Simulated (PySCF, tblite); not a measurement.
# C6H4F2: protonation, part 2 of 4

tblite 0.8.0 and PySCF 2.14.0. Atoms count from 0.

## (9) Optimising the geometry at PBE0-D3(BJ)/def2-SVP

This step treats C6H5F2+, `FC1=CCC=CC1=[F+]`.

What the job is given:

```
{"job": {"xc": "PBE0", "basis": "def2-SVP", "d3": "d3bj", "grid": 1, "kind": "geom"}, "charge": 1, "multiplicity": 1}
F      1.814507    -2.010736    -0.010859
C      0.917436    -1.047088    -0.044179
C     -0.417715    -1.331700    -0.112566
C     -1.407802    -0.262484    -0.146294
C     -0.896706     1.101817    -0.104206
C      0.441411     1.364869    -0.037545
C      1.357306     0.302450    -0.006073
F      2.630002     0.554061     0.059221
H     -0.740103    -2.364296    -0.143235
H     -2.149773    -0.412070     0.659281
H     -1.609150     1.915127    -0.126176
H      0.826597     2.374874    -0.007210
H     -2.069044    -0.389343    -1.023277
```

What it wrote:

```text
step   0  E = -430.23730921  max force = 0.018291
step   1  E = -430.23687336  max force = 0.008032
step   2  E = -430.23843093  max force = 0.002962
step   3  E = -430.23873493  max force = 0.003350
step   4  E = -430.23879803  max force = 0.000991
step   5  E = -430.23865480  max force = 0.005603
step   6  E = -430.23880504  max force = 0.002105
step   7  E = -430.23883175  max force = 0.001221
step   8  E = -430.23884406  max force = 0.000435
optimisation converged
```

Run time: 67 s. Hardware: 1 thread of Arm Neoverse V2, shared host; peak memory 0.6 GiB.

Along the way: (the energy doesn't fall at every step)

| step | energy from step 0 (eV) | largest force component (eV/Å) |
| --- | --- | --- |
| 0 | 0.0000 | 0.9406 |
| 1 | 0.0119 | 0.4130 |
| 2 | -0.0305 | 0.1523 |
| 3 | -0.0388 | 0.1723 |
| 4 | -0.0405 | 0.0510 |
| 5 | -0.0366 | 0.2881 |
| 6 | -0.0407 | 0.1082 |
| 7 | -0.0414 | 0.0628 |
| 8 | -0.0418 | 0.0224 |

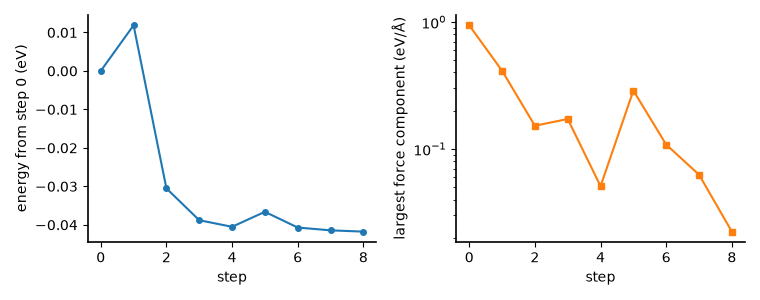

Energy and largest force along the relaxation.

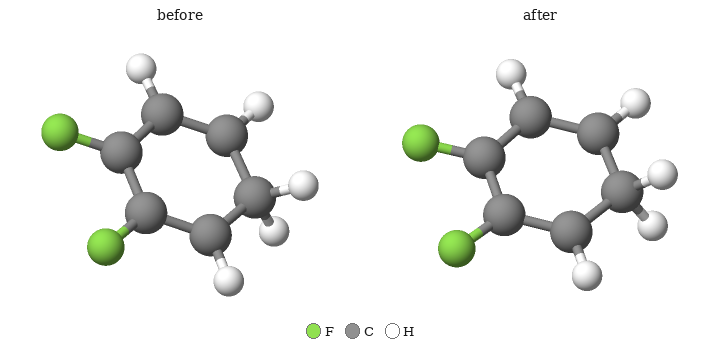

Before and after, at one scale.

Close pairs (by a distance rule), those that changed most:

| bond | before (Å) | after (Å) | change (Å) |
| --- | --- | --- | --- |
| C6–F7 | 1.299 | 1.282 | -0.017 |
| C4–H10 | 1.081 | 1.094 | +0.013 |
| F0–C1 | 1.317 | 1.304 | -0.013 |
| C2–H8 | 1.082 | 1.094 | +0.012 |
| C5–H11 | 1.081 | 1.093 | +0.011 |
| C3–H9 | 1.105 | 1.114 | +0.009 |
| C3–H12 | 1.106 | 1.114 | +0.009 |
| C2–C3 | 1.458 | 1.466 | +0.008 |

The end geometry stands in the next job.

| at the end point | value |
| --- | --- |
| point group (found at 0.08 Å tolerance) | Cs |
| rotational constants (GHz, main isotopes) | 3.207, 2.175, 1.306 |

## (10) Harmonic vibrations (C6H5F2+, FC1=CCC=CC1=[F+]): PBE0-D3(BJ)/def2-SVP

What the job is given:

```
{"job": {"xc": "PBE0", "basis": "def2-SVP", "d3": "d3bj", "grid": 2, "kind": "hessian"}, "charge": 1, "multiplicity": 1}
F      1.930057    -1.834971     0.398948
C      0.965936    -0.986744     0.171115
C     -0.282932    -1.362919    -0.216836
C     -1.322225    -0.357543    -0.456941
C     -0.962760     1.048887    -0.265036
C      0.293883     1.414807     0.124653
C      1.248820     0.400853     0.339622
F      2.434885     0.723197     0.704698
H     -0.507553    -2.425955    -0.348639
H     -2.220749    -0.592504     0.158898
H     -1.728704     1.810388    -0.441291
H      0.593456     2.454487     0.276721
H     -1.748221    -0.492519    -1.477539
```

What it wrote:

```text
coarse grid: 11792 points
cycle   1  E = -430.0941630247  dE =  1.712e+00  |g| = 6.632e-01  |ddm| = 4.138e+00
cycle   2  E = -429.9701476396  dE =  1.240e-01  |g| = 1.069e+00  |ddm| = 1.550e+00
cycle   3  E = -430.1794321258  dE = -2.093e-01  |g| = 6.889e-02  |ddm| = 9.809e-01
cycle   4  E = -430.1799112391  dE = -4.791e-04  |g| = 4.929e-02  |ddm| = 1.100e-01
cycle   5  E = -430.1805424017  dE = -6.312e-04  |g| = 1.121e-02  |ddm| = 5.549e-02
cycle   6  E = -430.1805648706  dE = -2.247e-05  |g| = 5.352e-03  |ddm| = 1.592e-02
cycle   7  E = -430.1805722762  dE = -7.406e-06  |g| = 6.172e-04  |ddm| = 6.114e-03
final grid: 117320 points
cycle   8  E = -430.2388450018  dE = -2.475e-05  |g| = 6.293e-03  |ddm| = 2.697e-02
cycle   9  E = -430.2388358049  dE =  9.197e-06  |g| = 9.372e-03  |ddm| = 1.411e-02
cycle  10  E = -430.2388543083  dE = -1.850e-05  |g| = 1.255e-03  |ddm| = 9.616e-03
cycle  11  E = -430.2388546531  dE = -3.449e-07  |g| = 2.978e-04  |ddm| = 1.666e-03
cycle  12  E = -430.2388546743  dE = -2.113e-08  |g| = 1.270e-04  |ddm| = 4.249e-04
cycle  13  E = -430.2388546785  dE = -4.201e-09  |g| = 1.930e-05  |ddm| = 1.323e-04
cycle  14  E = -430.2388546785  dE = -6.594e-11  |g| = 8.534e-06  |ddm| = 2.570e-05
converged SCF energy = -430.2388546785

mode    cm-1
  1     144.4
  2     233.9
  3     294.8
  4     305.9
  5     429.1
  6     446.0
  7     552.5
  8     557.9
  9     637.9
 10     770.6
 11     783.2
 12     837.5
 13     847.7
 14     939.1
 15     953.1
 16    1018.3
 17    1040.0
 18    1134.3
 19    1153.7
 20    1240.6
 21    1259.9
 22    1309.5
 23    1368.0
 24    1418.1
 25    1535.1
 26    1560.5
 27    1643.0
 28    1710.7
 29    2995.0
 30    3011.7
 31    3227.7
 32    3230.0
 33    3243.0
ZPE 250.217  H(298)-E 269.673  G(298)-E 169.739 kJ/mol  S 335.18 J/(mol K)
```

It took 6.8 min on 1 thread of Arm Neoverse V2, shared host; peak memory 2 GiB.

Zero-point energy 250.22 kJ/mol (xTB gave 236.56).

## (11) Single point (C₆H₅F₂+, FC1=CCC=CC1=[F+]): wB97X-D3(BJ)/def2-TZVP

Geometry: PBE0-D3(BJ)/def2-SVP.

The job, as its differences from that of step 10:

```diff
@@ -1,2 +1,2 @@
-{"job": {"xc": "PBE0", "basis": "def2-SVP", "d3": "d3bj", "grid": 2, "kind": "hessian"}, "charge": 1, "multiplicity": 1}
+{"job": {"kind": "sp", "xc": "wB97X", "basis": "def2-TZVP", "d3": "d3bj", "grid": 2}, "charge": 1, "multiplicity": 1}
 F      1.930057    -1.834971     0.398948
```

What it wrote:

```text
coarse grid: 11792 points
cycle   1  E = -431.1791763895  dE =  2.215e+00  |g| = 7.895e-01  |ddm| = 4.381e+00
cycle   2  E = -431.1850410396  dE = -5.865e-03  |g| = 9.011e-01  |ddm| = 1.052e+00
cycle   3  E = -431.3116007589  dE = -1.266e-01  |g| = 9.062e-02  |ddm| = 5.739e-01
cycle   4  E = -431.3128216435  dE = -1.221e-03  |g| = 3.085e-02  |ddm| = 9.384e-02
cycle   5  E = -431.3130167069  dE = -1.951e-04  |g| = 1.061e-02  |ddm| = 5.772e-02
cycle   6  E = -431.3130413972  dE = -2.469e-05  |g| = 2.653e-03  |ddm| = 1.113e-02
cycle   7  E = -431.3130440765  dE = -2.679e-06  |g| = 1.215e-03  |ddm| = 4.308e-03
final grid: 117320 points
cycle   8  E = -431.2990295372  dE = -6.605e-05  |g| = 7.547e-03  |ddm| = 5.238e-02
cycle   9  E = -431.2990285192  dE =  1.018e-06  |g| = 8.051e-03  |ddm| = 1.169e-02
cycle  10  E = -431.2990367895  dE = -8.270e-06  |g| = 5.627e-04  |ddm| = 5.186e-03
cycle  11  E = -431.2990368588  dE = -6.929e-08  |g| = 1.964e-04  |ddm| = 6.473e-04
cycle  12  E = -431.2990368717  dE = -1.292e-08  |g| = 5.080e-05  |ddm| = 2.499e-04
cycle  13  E = -431.2990368732  dE = -1.524e-09  |g| = 2.904e-05  |ddm| = 8.990e-05
converged SCF energy = -431.2990368732
```

Wall time 22 s (1 thread of Arm Neoverse V2, shared host); peak memory 1.2 GiB.

## (12) Single point (C₆H₄F₂): wB97X-D3(BJ)/def2-TZVP in water

Geometry: PBE0-D3(BJ)/def2-SVP.

What the job is given:

```
{"job": {"kind": "sp", "xc": "wB97X", "basis": "def2-TZVP", "d3": "d3bj", "grid": 2, "solvent": "water"}, "charge": 0, "multiplicity": 1}
F      1.765308    -2.013710    -0.095182
C      0.873299    -1.031972    -0.046986
C     -0.482054    -1.310600     0.053217
C     -1.399702    -0.260803     0.098945
C     -0.955465     1.059050     0.048318
C      0.408288     1.336011    -0.052364
C      1.318043     0.289774    -0.102680
F      2.619749     0.527217    -0.210381
H     -0.797159    -2.355001     0.091013
H     -2.466404    -0.480435     0.173056
H     -1.671125     1.882518     0.084603
H      0.787723     2.358603    -0.094793
```

What it wrote:

```text
final grid: 111944 points
cycle   1  E = -431.0098877656  dE = -6.004e-04  |g| = 1.423e-02  |ddm| = 1.680e-01
cycle   2  E = -431.0099467788  dE = -5.901e-05  |g| = 8.524e-03  |ddm| = 7.185e-02
cycle   3  E = -431.0099609160  dE = -1.414e-05  |g| = 2.748e-03  |ddm| = 9.475e-03
cycle   4  E = -431.0099634990  dE = -2.583e-06  |g| = 1.172e-03  |ddm| = 1.583e-02
cycle   5  E = -431.0099638767  dE = -3.777e-07  |g| = 2.089e-04  |ddm| = 3.418e-03
cycle   6  E = -431.0099638927  dE = -1.597e-08  |g| = 1.018e-04  |ddm| = 7.630e-04
cycle   7  E = -431.0099638971  dE = -4.465e-09  |g| = 2.505e-05  |ddm| = 3.422e-04
converged SCF energy = -431.0099638971
```

Run time: 17 s. Hardware: 1 thread of Arm Neoverse V2, shared host; peak memory 1.4 GiB.

## (13) Single point (C6H5F2+, FC1=CCC=CC1=[F+]): wB97X-D3(BJ)/def2-TZVP in water

Geometry: PBE0-D3(BJ)/def2-SVP.

What the job is given:

```
{"job": {"kind": "sp", "xc": "wB97X", "basis": "def2-TZVP", "d3": "d3bj", "grid": 2, "solvent": "water"}, "charge": 1, "multiplicity": 1}
F      1.930057    -1.834971     0.398948
C      0.965936    -0.986744     0.171115
C     -0.282932    -1.362919    -0.216836
C     -1.322225    -0.357543    -0.456941
C     -0.962760     1.048887    -0.265036
C      0.293883     1.414807     0.124653
C      1.248820     0.400853     0.339622
F      2.434885     0.723197     0.704698
H     -0.507553    -2.425955    -0.348639
H     -2.220749    -0.592504     0.158898
H     -1.728704     1.810388    -0.441291
H      0.593456     2.454487     0.276721
H     -1.748221    -0.492519    -1.477539
```

What it wrote:

```text
final grid: 117320 points
cycle   1  E = -431.3907965050  dE = -1.234e-03  |g| = 3.281e-02  |ddm| = 2.182e-01
cycle   2  E = -431.3908791818  dE = -8.268e-05  |g| = 3.213e-02  |ddm| = 1.030e-01
cycle   3  E = -431.3910384618  dE = -1.593e-04  |g| = 3.844e-03  |ddm| = 1.786e-02
cycle   4  E = -431.3910462627  dE = -7.801e-06  |g| = 2.009e-03  |ddm| = 2.047e-02
cycle   5  E = -431.3910476551  dE = -1.392e-06  |g| = 4.790e-04  |ddm| = 5.432e-03
cycle   6  E = -431.3910478151  dE = -1.600e-07  |g| = 2.095e-04  |ddm| = 1.503e-03
cycle   7  E = -431.3910478432  dE = -2.809e-08  |g| = 8.585e-05  |ddm| = 6.168e-04
cycle   8  E = -431.3910478465  dE = -3.362e-09  |g| = 2.404e-05  |ddm| = 1.873e-04
converged SCF energy = -431.3910478465
```

It took 20 s on 1 thread of Arm Neoverse V2, shared host; peak memory 1.4 GiB.

## (14) Relaxing the molecule with GFN2-xTB

This step treats C6H5F2+, `FC1=CC=CCC1=[F+]`.

What the job is given:

```
{"job": {"kind": "relax", "xc": "GFN2-xTB", "basis": "xTB"}, "charge": 1, "multiplicity": 1}
F      1.781600    -2.019800    -0.100500
C      0.862600    -1.023300    -0.070000
C     -0.464600    -1.318200     0.056400
C     -1.402200    -0.246200     0.078300
C     -0.958700     1.055200     0.059700
C      0.397300     1.334300    -0.061100
C      1.318500     0.295600    -0.113700
F      2.631200     0.536200    -0.205400
H     -0.788200    -2.361800     0.089800
H     -2.475800    -0.483100     0.178400
H     -1.678000     1.878600     0.077700
H      0.779300     2.351900    -0.094900
H     -0.240800    -1.234800     1.096700
```

What it wrote:

```text
step      E/eV     max force
  0    -661.48665    5.321
  1    -661.80759    2.055
  2    -661.91116    1.245
  3    -662.06443    0.990
  4    -662.11909    1.028
  5    -662.17327    0.700
  6    -662.21425    0.615
  7    -662.24809    0.645
  8    -662.28196    0.485
  9    -662.30441    0.382
 10    -662.32312    0.318
 11    -662.34645    0.471
 12    -662.36727    0.498
 13    -662.37880    0.291
 14    -662.38550    0.230
 15    -662.39045    0.209
 16    -662.39612    0.219
 17    -662.40289    0.255
 18    -662.40894    0.274
 19    -662.41460    0.232
 20    -662.42124    0.266
 21    -662.42894    0.255
 22    -662.43626    0.346
 23    -662.44341    0.209
 24    -662.44943    0.147
 25    -662.45473    0.188
 26    -662.45818    0.171
 27    -662.46128    0.117
 28    -662.46281    0.088
 29    -662.46368    0.072
 30    -662.46434    0.116
 31    -662.46505    0.085
 32    -662.46570    0.071
 33    -662.46611    0.061
 34    -662.46642    0.056
 35    -662.46675    0.054
 36    -662.46699    0.032
 37    -662.46713    0.032
 38    -662.46722    0.032
 39    -662.46732    0.028
 40    -662.46739    0.018
 41    -662.46742    0.011
 42    -662.46743    0.008
```

Step by step: (not every step is listed)

| step | energy from step 0 (eV) | largest force (eV/Å) |
| --- | --- | --- |
| 0 | 0.0000 | 5.3210 |
| 1 | -0.3209 | 2.0552 |
| 2 | -0.4245 | 1.2453 |
| 3 | -0.5778 | 0.9897 |
| 4 | -0.6324 | 1.0284 |
| 5 | -0.6866 | 0.7003 |
| 6 | -0.7276 | 0.6152 |
| 7 | -0.7614 | 0.6450 |
| 8 | -0.7953 | 0.4851 |
| 10 | -0.8365 | 0.3177 |
| 12 | -0.8806 | 0.4982 |
| 14 | -0.8988 | 0.2305 |
| 16 | -0.9095 | 0.2192 |
| 18 | -0.9223 | 0.2736 |
| 20 | -0.9346 | 0.2664 |
| 22 | -0.9496 | 0.3458 |
| 24 | -0.9628 | 0.1471 |
| 26 | -0.9715 | 0.1705 |
| 28 | -0.9762 | 0.0877 |
| 30 | -0.9777 | 0.1156 |
| 32 | -0.9790 | 0.0711 |
| 34 | -0.9798 | 0.0560 |
| 36 | -0.9803 | 0.0324 |
| 37 | -0.9805 | 0.0318 |
| 38 | -0.9806 | 0.0324 |
| 39 | -0.9807 | 0.0281 |
| 40 | -0.9807 | 0.0176 |
| 41 | -0.9808 | 0.0110 |
| 42 | -0.9808 | 0.0075 |

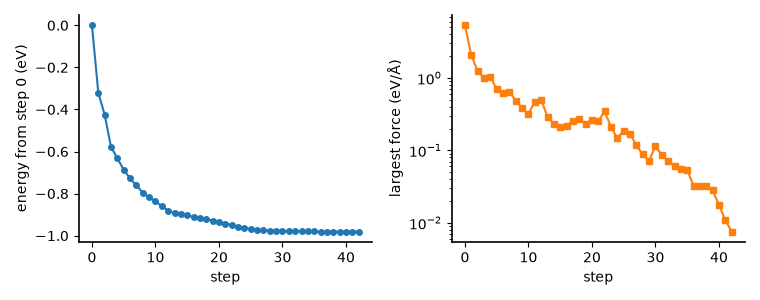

Energy and largest force along the relaxation.

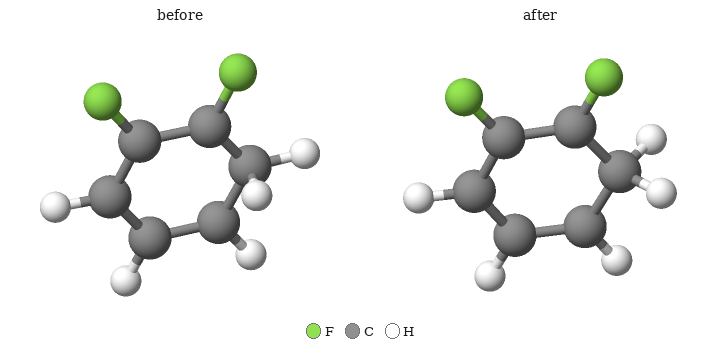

Before and after, at one scale.

Distances of close pairs at the start and the end, largest changes first:

| bond | before (Å) | after (Å) | change (Å) |
| --- | --- | --- | --- |
| C1–C2 | 1.365 | 1.462 | +0.096 |
| F0–C1 | 1.356 | 1.304 | -0.051 |
| C2–H12 | 1.067 | 1.107 | +0.039 |
| C2–C3 | 1.424 | 1.460 | +0.036 |
| C3–H9 | 1.104 | 1.081 | -0.023 |
| C6–F7 | 1.338 | 1.317 | -0.021 |
| C2–H8 | 1.093 | 1.107 | +0.013 |
| C4–H10 | 1.093 | 1.080 | -0.013 |

The end geometry stands in the next job.

## (15) Vibrational analysis with GFN2-xTB

What the job is given:

```
{"job": {"kind": "ir", "xc": "GFN2-xTB", "basis": "xTB"}, "charge": 1, "multiplicity": 1}
F      1.825728    -1.961178     0.107213
C      0.960984    -0.984901     0.079669
C     -0.446063    -1.319811     0.290363
C     -1.380771    -0.198483     0.251378
C     -0.951983     1.080318     0.029103
C      0.408587     1.347655    -0.166588
C      1.359064     0.326668    -0.141183
F      2.631130     0.612094    -0.328140
H     -0.755912    -2.101935    -0.428405
H     -2.429655    -0.411280     0.404663
H     -1.654584     1.900207     0.000334
H      0.754077     2.358746    -0.342926
H     -0.558486    -1.883588     1.235920
```

What it wrote:

```text
mode    cm-1     km/mol
  1     140.5      6.07
  2     211.4     31.14
  3     261.8      1.29
  4     325.6      8.03
  5     397.2      1.83
  6     429.9      6.21
  7     515.6      8.34
  8     526.1     11.46
  9     548.7     11.61
 10     713.9     72.33
 11     767.7     32.83
 12     805.1      6.84
 13     811.8      9.29
 14     911.3     18.75
 15     939.7      0.05
 16     976.4      1.77
 17    1001.7     37.90
 18    1079.8     37.17
 19    1150.5     34.87
 20    1165.2     51.08
 21    1205.4    101.71
 22    1220.3    147.73
 23    1253.0     45.96
 24    1351.4     50.25
 25    1371.6      4.40
 26    1430.5    405.65
 27    1518.1    156.98
 28    1562.6     95.52
 29    2793.7     75.92
 30    2863.6     92.94
 31    3073.4     32.27
 32    3082.8     20.75
 33    3101.5     29.14
ZPE 236.309  H(298)-E 256.548  G(298)-E 155.255 kJ/mol  S 339.74 J/(mol K)
```

The strongest bands and the atoms that carry them (share of the mass-weighted mode):

| cm⁻¹ | km/mol | atoms |
| --- | --- | --- |
| 714 | 72.3 | H9 29 %, C2 19 %, C1 17 % |
| 1205 | 101.7 | H12 28 %, H8 28 % |
| 1220 | 147.7 | C6 19 %, H10 14 %, H9 12 %, C2 11 % |
| 1430 | 405.6 | C4 28 %, C1 22 %, C6 16 %, C5 13 % |
| 1518 | 157.0 | C5 33 %, C6 27 %, C3 12 % |
| 1563 | 95.5 | C4 27 %, C3 24 %, C1 21 %, C6 19 % |
| 2794 | 75.9 | H12 47 %, H8 46 % |
| 2864 | 92.9 | H8 48 %, H12 47 % |

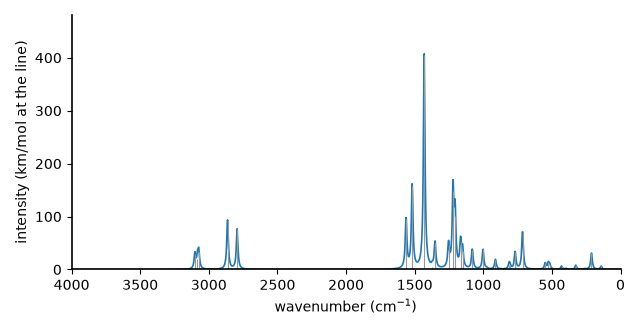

The infrared spectrum from these modes, unscaled. Lines are broadened to a width of 14 cm⁻¹ (Lorentzian).

## (16) Relaxing the molecule at PBE0-D3(BJ)/def2-SVP

This step treats C₆H₅F₂+, `FC1=CC=CCC1=[F+]`.

The job, as its differences from that of step 15:

```diff
@@ -1,2 +1,2 @@
-{"job": {"kind": "ir", "xc": "GFN2-xTB", "basis": "xTB"}, "charge": 1, "multiplicity": 1}
+{"job": {"xc": "PBE0", "basis": "def2-SVP", "d3": "d3bj", "grid": 1, "kind": "geom"}, "charge": 1, "multiplicity": 1}
 F      1.825728    -1.961178     0.107213
```

What it wrote:

```text
step   0  E = -430.23303147  max force = 0.017081
step   1  E = -430.23226986  max force = 0.007314
step   2  E = -430.23421633  max force = 0.001889
step   3  E = -430.23440464  max force = 0.001898
step   4  E = -430.23451809  max force = 0.001253
step   5  E = -430.23456729  max force = 0.001611
step   6  E = -430.23457943  max force = 0.001300
step   7  E = -430.23459030  max force = 0.000645
step   8  E = -430.23459399  max force = 0.000896
step   9  E = -430.23459614  max force = 0.000907
step  10  E = -430.23460000  max force = 0.000641
step  11  E = -430.23460229  max force = 0.000401
optimisation converged
```

It took 87 s on 1 thread of Arm Neoverse V2, shared host; peak memory 0.6 GiB.

Along the way: (the energy doesn't fall at every step)

| step | energy from step 0 (eV) | largest force component (eV/Å) |
| --- | --- | --- |
| 0 | 0.0000 | 0.8783 |
| 1 | 0.0207 | 0.3761 |
| 2 | -0.0322 | 0.0971 |
| 3 | -0.0374 | 0.0976 |
| 4 | -0.0405 | 0.0644 |
| 5 | -0.0418 | 0.0828 |
| 6 | -0.0421 | 0.0668 |
| 7 | -0.0424 | 0.0332 |
| 8 | -0.0425 | 0.0461 |
| 9 | -0.0426 | 0.0466 |
| 10 | -0.0427 | 0.0330 |
| 11 | -0.0427 | 0.0206 |

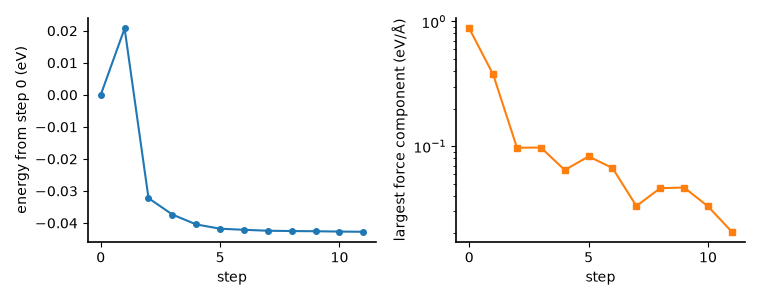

Energy and force, step by step.

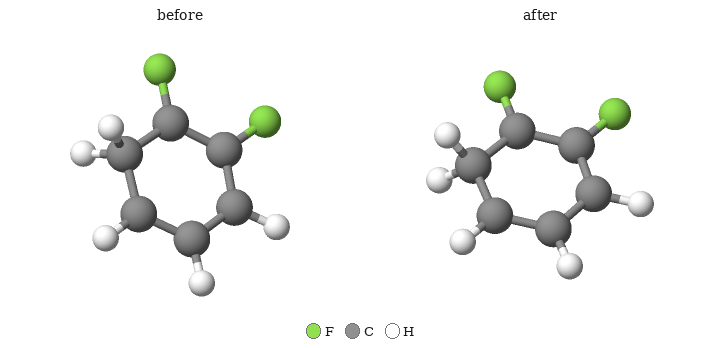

The geometry before (left) and after (right).

Close pairs (by a distance rule), those that changed most:

| bond | before (Å) | after (Å) | change (Å) |
| --- | --- | --- | --- |
| F0–C1 | 1.304 | 1.285 | -0.019 |
| C4–C5 | 1.400 | 1.416 | +0.016 |
| C5–H11 | 1.083 | 1.096 | +0.013 |
| C6–F7 | 1.317 | 1.304 | -0.013 |
| C3–H9 | 1.081 | 1.094 | +0.013 |
| C4–H10 | 1.080 | 1.092 | +0.012 |
| C2–C3 | 1.460 | 1.468 | +0.008 |
| C2–H12 | 1.107 | 1.114 | +0.007 |

The final coordinates are the input of the step that follows.

| at the end point | value |
| --- | --- |
| point group (found at 0.08 Å tolerance) | Cs |
| rotational constants (GHz, main isotopes) | 3.177, 2.167, 1.298 |

[end of part 2 of 4]
